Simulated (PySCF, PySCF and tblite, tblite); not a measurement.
# C₇H₁₃Br: a path driven as ring inversion, and NMR exchange

How fast is ring inversion in C₇H₁₃Br (`C[C@H]1CC[C@H](Br)CC1`), and when do the exchanging lines merge?

Computed with tblite 0.8.0 (tight binding) and PySCF 2.14.0 (DFT, with response routines of our own); each step states its level. Atoms count from 0 throughout.

## 1. The starting structure

21 atoms, charge 0, multiplicity 1; geometry from: force field or distance geometry start.

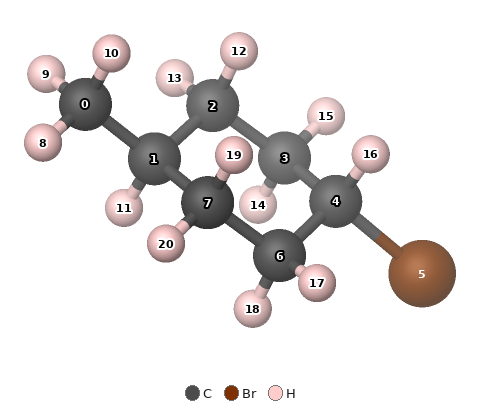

The starting geometry (carbon dark grey, bromine brown, hydrogen pink), atoms numbered.

## 2. GFN2-xTB relaxation, start minimum

The job: settings as JSON, then the geometry in Å.

```
{"job": {"xc": "GFN2-xTB", "basis": "xTB", "kind": "relax"}, "charge": 0, "multiplicity": 1}
C     -2.393500    -0.545600     0.417100
C     -0.977700    -0.283100    -0.066500
C     -0.564300     1.170600     0.192000
C      0.870300     1.450100    -0.239700
C      1.829400     0.476800     0.465300
Br     3.639000     0.791300    -0.203200
C      1.451600    -0.974700     0.209900
C      0.012800    -1.242500     0.638000
H     -2.695500    -1.579500     0.214100
H     -3.110500     0.116800    -0.094000
H     -2.504600    -0.370500     1.493100
H     -0.941500    -0.481100    -1.136100
H     -0.696500     1.421700     1.261900
H     -1.237100     1.842000    -0.370300
H      0.946900     1.356200    -1.320100
H      1.130300     2.480900     0.023400
H      1.872200     0.689100     1.536300
H      2.119900    -1.650600     0.769200
H      1.567400    -1.228400    -0.842200
H     -0.071500    -1.144200     1.729600
H     -0.255900    -2.278200     0.395200
```

The run is started by

```sh
> OMP_NUM_THREADS=1 python ens_run.py task.json out
```

The driver reads the study from task.json and runs its stages one after another.

What it wrote:

```text
step      E/eV     max force
  0    -700.20208    0.743
  1    -700.22911    0.187
  2    -700.23434    0.158
  3    -700.23940    0.121
  4    -700.24170    0.113
  5    -700.24369    0.096
  6    -700.24526    0.107
  7    -700.24653    0.080
  8    -700.24745    0.071
  9    -700.24848    0.085
 10    -700.24974    0.081
 11    -700.25107    0.083
 12    -700.25220    0.065
 13    -700.25311    0.057
 14    -700.25385    0.063
 15    -700.25439    0.053
 16    -700.25472    0.049
 17    -700.25495    0.035
 18    -700.25522    0.040
 19    -700.25554    0.044
 20    -700.25581    0.040
 21    -700.25600    0.031
 22    -700.25615    0.024
 23    -700.25632    0.034
 24    -700.25646    0.028
 25    -700.25655    0.018
 26    -700.25660    0.016
 27    -700.25664    0.016
 28    -700.25666    0.011
 29    -700.25668    0.008
 30    -700.25669    0.008
 31    -700.25670    0.006
 32    -700.25670    0.006
 33    -700.25671    0.004
 34    -700.25671    0.005
 35    -700.25671    0.004
 36    -700.25672    0.004
 37    -700.25672    0.002
```

Gain 0.055 eV; displacement 0.05 Å root mean square.

## 3. Relaxed scan, ring torsion 5 driven

The job: settings as JSON, then the geometry in Å.

```
{"job": {"xc": "GFN2-xTB", "basis": "xTB", "coordinate": [["t", [6, 7, 1, 2], 1.0]], "kind": "drive"}, "charge": 0, "multiplicity": 1}
C     -2.403262    -0.545938     0.406458
C     -0.972355    -0.287197    -0.055480
C     -0.567205     1.163672     0.211379
C      0.865777     1.428469    -0.247656
C      1.809538     0.475852     0.463457
Br     3.662951     0.812005    -0.131233
C      1.441755    -0.971397     0.191413
C      0.007014    -1.227093     0.650063
H     -2.691208    -1.574243     0.200968
H     -3.096634     0.114238    -0.109252
H     -2.495412    -0.371413     1.476466
H     -0.915159    -0.471357    -1.134598
H     -0.651021     1.370003     1.281572
H     -1.244537     1.841113    -0.311907
H      0.940622     1.274478    -1.327290
H      1.143345     2.463687    -0.036145
H      1.822317     0.675337     1.537864
H      2.129072    -1.640499     0.714203
H      1.526831    -1.172249    -0.879766
H     -0.063000    -1.075215     1.730352
H     -0.258350    -2.265310     0.442213
```

What it wrote:

```text
point  coordinate     E/eV
  0    -44.000     -700.20239
  1    -30.000     -700.07803
  2    -15.700     -699.93028
  3     -0.800     -699.81161
  4     14.500     -699.77396
  5     29.400     -699.82869
  6     43.700     -699.91497
  7     57.200     -699.95330
```

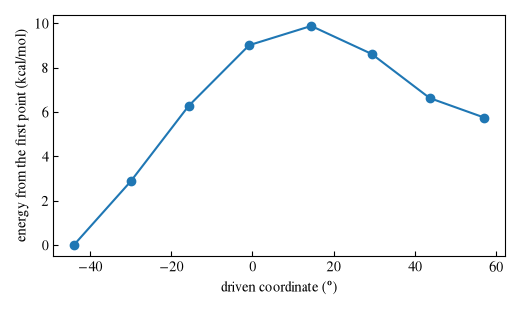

Energy along the scan.

## 4. Relaxed scan, ring torsion 2 driven

The job: settings as JSON, then the geometry in Å.

```
{"job": {"xc": "GFN2-xTB", "basis": "xTB", "coordinate": [["t", [2, 3, 4, 6], 1.0]], "kind": "drive"}, "charge": 0, "multiplicity": 1}
C     -1.757733    -0.417886     1.248389
C     -1.149699    -0.271400    -0.146377
C     -0.664900     1.169906    -0.410819
C      0.862133     1.296392    -0.413852
C      1.433211     0.495187     0.739461
Br     3.370385     0.863584     0.918442
C      1.192180    -1.002287     0.556879
C     -0.006214    -1.264858    -0.363701
H     -2.073541    -1.445437     1.416078
H     -2.629745     0.224915     1.348096
H     -1.046939    -0.148314     2.024623
H     -1.937312    -0.513054    -0.868532
H     -1.073705     1.830435     0.356339
H     -1.038663     1.521808    -1.373520
H      1.278259     0.927283    -1.353317
H      1.139950     2.348422    -0.320961
H      1.013408     0.855822     1.680767
H      1.030853    -1.467688     1.530924
H      2.071318    -1.475461     0.115425
H     -0.365049    -2.281780    -0.196391
H      0.313304    -1.202599    -1.405769
```

What it wrote:

```text
point  coordinate     E/eV
  0     52.800     -699.91717
  1     39.200     -699.82257
  2     25.100     -699.72371
  3     10.500     -699.67960
  4     -4.200     -699.74409
  5    -18.500     -699.89150
  6    -32.200     -700.04920
  7    -45.300     -700.16230
  8    -57.900     -700.17856
```

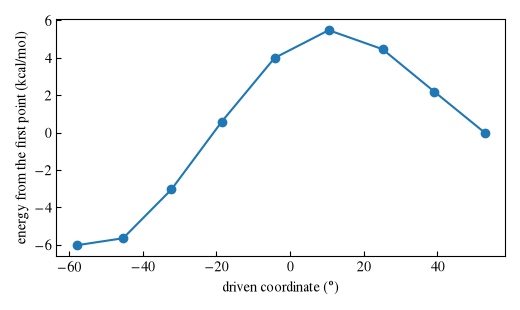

Energy along the scan.

## 5. Nudged elastic band, leg 1

The job: settings as JSON, then the geometry in Å.

```
{"job": {"xc": "GFN2-xTB", "basis": "xTB", "kind": "neb"}, "charge": 0, "multiplicity": 1}
C     -2.403262    -0.545938     0.406458
C     -0.972355    -0.287197    -0.055480
C     -0.567205     1.163672     0.211379
C      0.865777     1.428469    -0.247656
C      1.809538     0.475852     0.463457
Br     3.662951     0.812005    -0.131233
C      1.441755    -0.971397     0.191413
C      0.007014    -1.227093     0.650063
H     -2.691208    -1.574243     0.200968
H     -3.096634     0.114238    -0.109252
H     -2.495412    -0.371413     1.476466
H     -0.915159    -0.471357    -1.134598
H     -0.651021     1.370003     1.281572
H     -1.244537     1.841113    -0.311907
H      0.940622     1.274478    -1.327290
H      1.143345     2.463687    -0.036145
H      1.822317     0.675337     1.537864
H      2.129072    -1.640499     0.714203
H      1.526831    -1.172249    -0.879766
H     -0.063000    -1.075215     1.730352
H     -0.258350    -2.265310     0.442213
```

What it wrote:

```text
image   E - E0 / eV
  0       0.0000
  1       0.0877
  2       0.2988
  3       0.4713
  4       0.4446
  5       0.3295
  6       0.2952
```

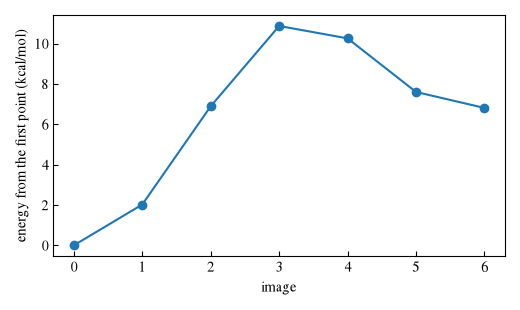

Energy along the band.

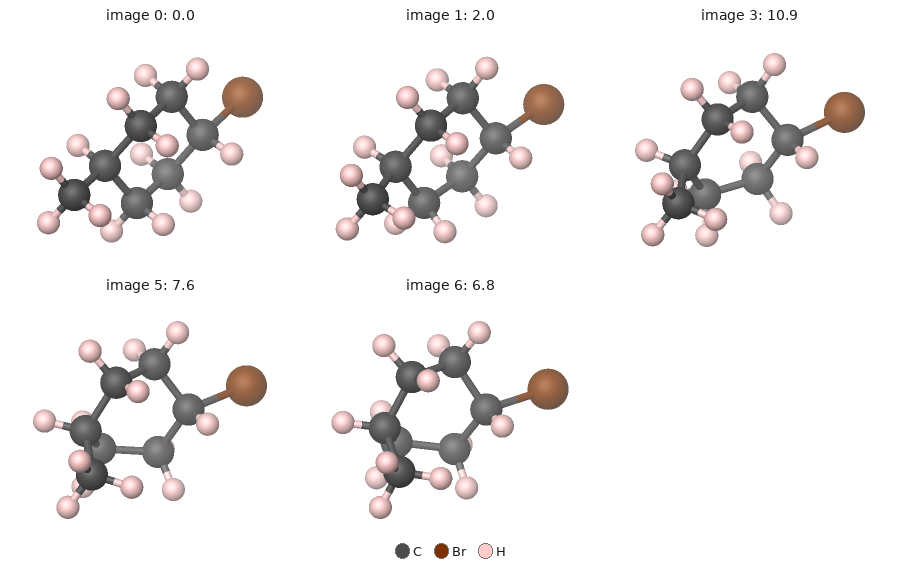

Images along the band, with energies in kcal/mol.

## 6. Saddle search, leg 1

The job: settings as JSON, then the geometry in Å.

```
{"job": {"xc": "GFN2-xTB", "basis": "xTB", "kind": "saddle"}, "charge": 0, "multiplicity": 1}
C     -2.184114    -0.435457     0.668504
C     -1.083716    -0.268129    -0.380052
C     -0.594271     1.190886    -0.347509
C      0.889572     1.340709    -0.654373
C      1.633722     0.537565     0.389547
Br     3.564832     0.959864     0.354719
C      1.450489    -0.946085     0.140014
C     -0.003822    -1.361385    -0.173272
H     -2.615505    -1.433103     0.624282
H     -2.977856     0.291799     0.510489
H     -1.771370    -0.283185     1.664433
H     -1.530900    -0.442431    -1.363974
H     -0.778111     1.609831     0.645387
H     -1.176558     1.780385    -1.057583
H      1.122325     0.959408    -1.650683
H      1.171490     2.394747    -0.614234
H      1.310820     0.826187     1.392158
H      1.809235    -1.507489     1.005177
H      2.085153    -1.223631    -0.704707
H     -0.348805    -2.016528     0.627115
H      0.027390    -1.973957    -1.075439
```

What it wrote:

```text
step      E/eV     max force
  0    -699.78542   0.0394
  1    -699.77638   0.0643
  2    -699.77370   0.1067
  3    -699.77252   0.1158
  4    -699.77427   0.0083
  5    -699.77428   0.0073
  6    -699.77429   0.0010
lowest wavenumbers (cm-1): -169.0 27.7 185.4 200.4 239.6 271.5
```

Point group C1; 1 imaginary mode, 169i cm⁻¹, carried by C7, C6, H20, H19. Steps downhill from it reached both ends.

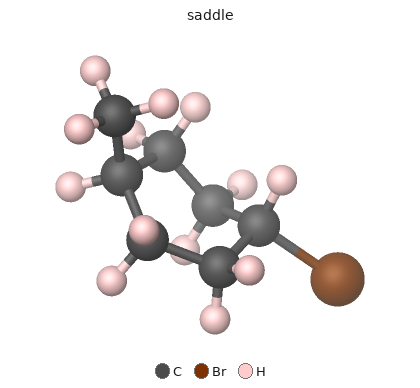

The saddle point.

## 7. Nudged elastic band, leg 2

The job: settings as JSON, then the geometry in Å.

```
{"job": {"xc": "GFN2-xTB", "basis": "xTB", "kind": "neb"}, "charge": 0, "multiplicity": 1}
C     -1.757733    -0.417886     1.248389
C     -1.149699    -0.271400    -0.146377
C     -0.664900     1.169906    -0.410819
C      0.862133     1.296392    -0.413852
C      1.433211     0.495187     0.739461
Br     3.370385     0.863584     0.918442
C      1.192180    -1.002287     0.556879
C     -0.006214    -1.264858    -0.363701
H     -2.073541    -1.445437     1.416078
H     -2.629745     0.224915     1.348096
H     -1.046939    -0.148314     2.024623
H     -1.937312    -0.513054    -0.868532
H     -1.073705     1.830435     0.356339
H     -1.038663     1.521808    -1.373520
H      1.278259     0.927283    -1.353317
H      1.139950     2.348422    -0.320961
H      1.013408     0.855822     1.680767
H      1.030853    -1.467688     1.530924
H      2.071318    -1.475461     0.115425
H     -0.365049    -2.281780    -0.196391
H      0.313304    -1.202599    -1.405769
```

What it wrote:

```text
image   E - E0 / eV
  0       0.0000
  1       0.1037
  2       0.2644
  3       0.2201
  4      -0.0125
  5      -0.1927
  6      -0.2268
```

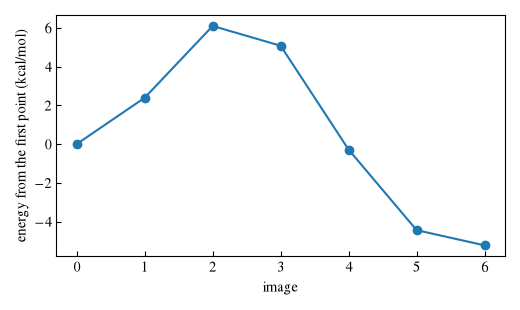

Energy along the band.

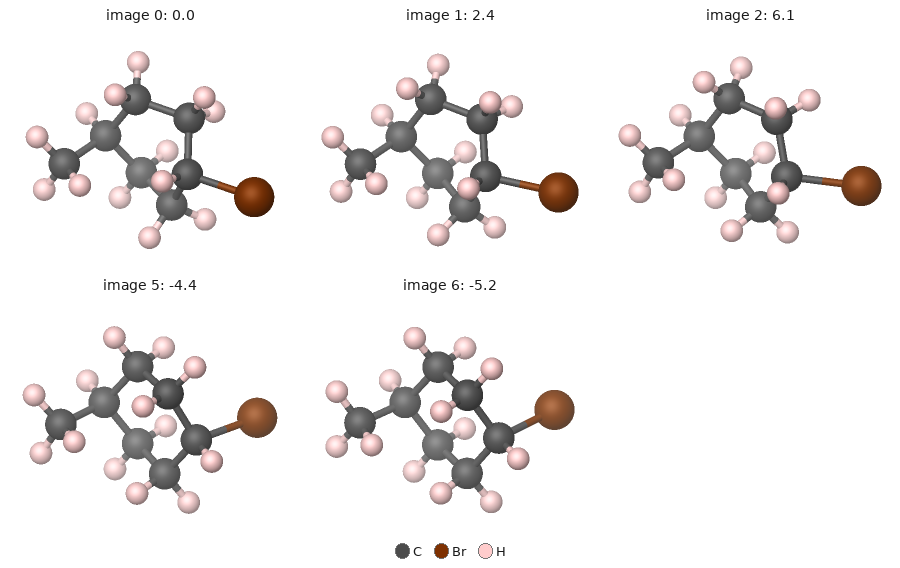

Images along the band, with energies in kcal/mol.

## 8. Saddle search, leg 2

The job: settings as JSON, then the geometry in Å.

```
{"job": {"xc": "GFN2-xTB", "basis": "xTB", "kind": "saddle"}, "charge": 0, "multiplicity": 1}
C     -1.757628    -0.400129     0.980081
C     -1.149240    -0.323013    -0.420059
C     -0.690770     1.099697    -0.756161
C      0.769993     1.446138    -0.393039
C      1.581109     0.431942     0.427539
Br     3.462262     0.504634    -0.239304
C      1.104990    -1.022195     0.424993
C      0.019813    -1.288121    -0.608196
H     -1.992455    -1.430584     1.238373
H     -2.680104     0.175429     1.014410
H     -1.084573     0.006254     1.730424
H     -1.934495    -0.599514    -1.132484
H     -1.361087     1.809877    -0.270501
H     -0.802652     1.241675    -1.832605
H      1.300542     1.630883    -1.327108
H      0.778817     2.389566     0.156865
H      1.681705     0.782216     1.456601
H      0.708900    -1.263589     1.413425
H      1.944169    -1.696831     0.251081
H     -0.323251    -2.318415    -0.497543
H      0.423955    -1.175921    -1.616791
```

What it wrote:

```text
step      E/eV     max force
  0    -699.69709   0.0754
  1    -699.68899   0.0842
  2    -699.68428   0.1851
  3    -699.68739   0.0401
  4    -699.68628   0.0524
  5    -699.68766   0.0417
  6    -699.69015   0.0208
  7    -699.69236   0.0573
  8    -699.69129   0.0079
  9    -699.69261   0.0195
 10    -699.69366   0.0229
 11    -699.69445   0.0137
 12    -699.69482   0.0420
 13    -699.69475   0.0046
 14    -699.69497   0.0145
 15    -699.69503   0.0091
 16    -699.69505   0.0010
lowest wavenumbers (cm-1): -125.2 43.3 160.7 217.8 236.9 273.7
```

Point group C1; 1 imaginary mode, 125i cm⁻¹, carried by C3, H14, H15. Steps downhill from it reached both ends.

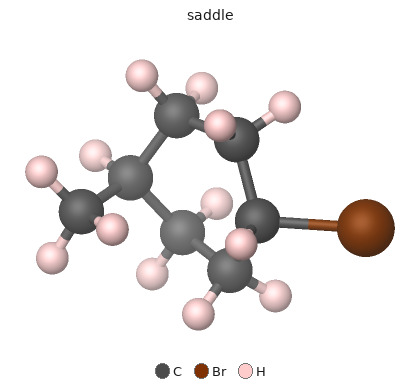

The saddle point.

## 9. Shieldings, start: PBE0/pcSseg-1

The job: settings as JSON, then the geometry in Å.

```
{"job": {"kind": "nmr", "xc": "PBE0", "basis": "pcSseg-1", "pop": false}, "charge": 0, "multiplicity": 1}
C     -2.403262    -0.545938     0.406458
C     -0.972355    -0.287197    -0.055480
C     -0.567205     1.163672     0.211379
C      0.865777     1.428469    -0.247656
C      1.809538     0.475852     0.463457
Br     3.662951     0.812005    -0.131233
C      1.441755    -0.971397     0.191413
C      0.007014    -1.227093     0.650063
H     -2.691208    -1.574243     0.200968
H     -3.096634     0.114238    -0.109252
H     -2.495412    -0.371413     1.476466
H     -0.915159    -0.471357    -1.134598
H     -0.651021     1.370003     1.281572
H     -1.244537     1.841113    -0.311907
H      0.940622     1.274478    -1.327290
H      1.143345     2.463687    -0.036145
H      1.822317     0.675337     1.537864
H      2.129072    -1.640499     0.714203
H      1.526831    -1.172249    -0.879766
H     -0.063000    -1.075215     1.730352
H     -0.258350    -2.265310     0.442213
```

What it wrote:

```text
coarse grid: 75728 points
cycle   1  E = -2847.7550900691  dE = -3.819e-01  |g| = 7.745e-01  |ddm| = 4.060e+00
cycle   2  E = -2847.7535721800  dE =  1.518e-03  |g| = 5.362e-01  |ddm| = 7.536e-01
cycle   3  E = -2847.8011736361  dE = -4.760e-02  |g| = 1.583e-01  |ddm| = 5.434e-01
cycle   4  E = -2847.8072713552  dE = -6.098e-03  |g| = 3.030e-02  |ddm| = 1.902e-01
cycle   5  E = -2847.8074557282  dE = -1.844e-04  |g| = 1.120e-02  |ddm| = 3.865e-02
cycle   6  E = -2847.8074844234  dE = -2.870e-05  |g| = 2.014e-03  |ddm| = 1.055e-02
cycle   7  E = -2847.8074851604  dE = -7.370e-07  |g| = 8.514e-04  |ddm| = 2.595e-03
final grid: 161368 points
cycle   8  E = -2847.8074811158  dE =  8.419e-08  |g| = 1.232e-03  |ddm| = 3.556e-03
cycle   9  E = -2847.8074806163  dE =  4.995e-07  |g| = 1.887e-03  |ddm| = 3.044e-03
cycle  10  E = -2847.8074814960  dE = -8.797e-07  |g| = 1.257e-04  |ddm| = 1.869e-03
cycle  11  E = -2847.8074814997  dE = -3.681e-09  |g| = 1.286e-05  |ddm| = 1.048e-04
cycle  12  E = -2847.8074814997  dE = -3.183e-11  |g| = 4.656e-06  |ddm| = 2.350e-05
converged SCF energy = -2847.8074814997

GIAO shielding tensors (ppm)
atom      isotropic    diamagn.    paramagn.     s11        s22        s33       span
  0 C      162.535     245.021     -82.486    146.391    152.181    189.033     42.642
  1 C      151.265     246.253     -94.988    145.830    145.931    162.035     16.205
  2 C      147.071     247.994    -100.923    137.253    140.932    163.029     25.776
  3 C      144.109     245.993    -101.884    130.347    138.867    163.114     32.767
  4 C      121.041     243.978    -122.937     84.111    119.428    159.583     75.472
  5 Br    2098.262    3121.653   -1023.392   1527.281   1764.766   3002.738   1475.457
  6 C      144.094     246.021    -101.928    130.361    138.832    163.088     32.727
  7 C      147.076     248.023    -100.947    137.296    140.932    163.001     25.705
  8 H       30.613      28.833       1.779     25.999     28.088     37.750     11.751
  9 H       30.613      28.864       1.748     26.000     28.088     37.750     11.750
 10 H       31.101      29.542       1.559     27.203     29.265     36.835      9.633
 11 H       30.540      32.594      -2.054     26.374     30.340     34.905      8.531
 12 H       30.779      32.077      -1.297     26.710     30.437     35.192      8.482
 13 H       29.971      31.332      -1.361     24.599     29.213     36.101     11.502
 14 H       29.955      30.065      -0.110     25.479     30.909     33.477      7.997
 15 H       29.388      29.464      -0.076     23.370     30.187     34.606     11.236
 16 H       27.874      29.657      -1.783     21.986     29.199     32.438     10.451
 17 H       29.388      29.404      -0.016     23.369     30.190     34.606     11.237
 18 H       29.955      30.027      -0.072     25.485     30.904     33.475      7.990
 19 H       30.780      32.012      -1.232     26.715     30.435     35.190      8.475
 20 H       29.971      31.235      -1.264     24.598     29.212     36.103     11.505
```

Wall time 38 s (1 thread of Arm Neoverse V2, shared host); peak memory 1.1 GiB.

Key values: HOMO -7.66 eV, LUMO 0.12 eV; dipole 2.52 D.

(Continued in part 2 of 2.)
